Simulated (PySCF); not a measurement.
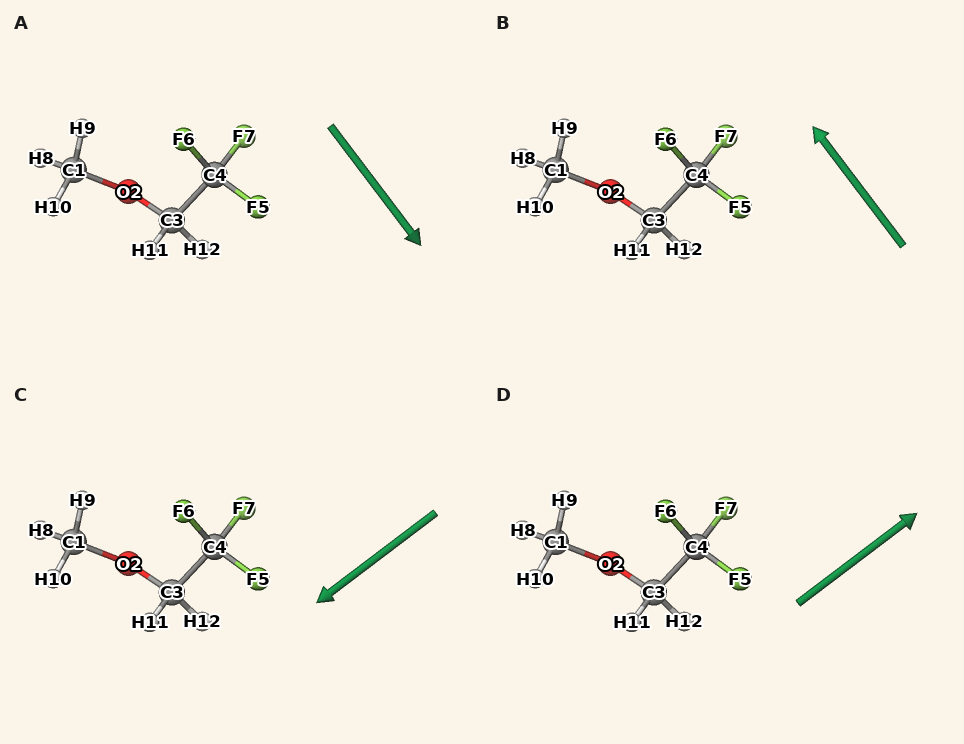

The same molecule four times, each with an arrow. The geometry was computed by an optimisation with PBE0-D3(BJ)/def2-TZVP. No frequency run is at hand to confirm it as a minimum. Properties computed with WP04/pcSseg-2 in chloroform (IEF-PCM) (PySCF 2.14.0).

Which arrow points along the dipole moment, from the negative to the positive end?

Answer. C. The dipole moment is 2.69 D; it points from the side of F7 to the side of H10 (the outermost atoms at the two ends).

Timing: the WP04/pcSseg-2 NMR shielding run behind this (12 atoms in its input) needed 44 s of wall time on one thread of Arm Neoverse V1, with a peak memory of 1.3 GiB. The host was shared, so the time is rough.
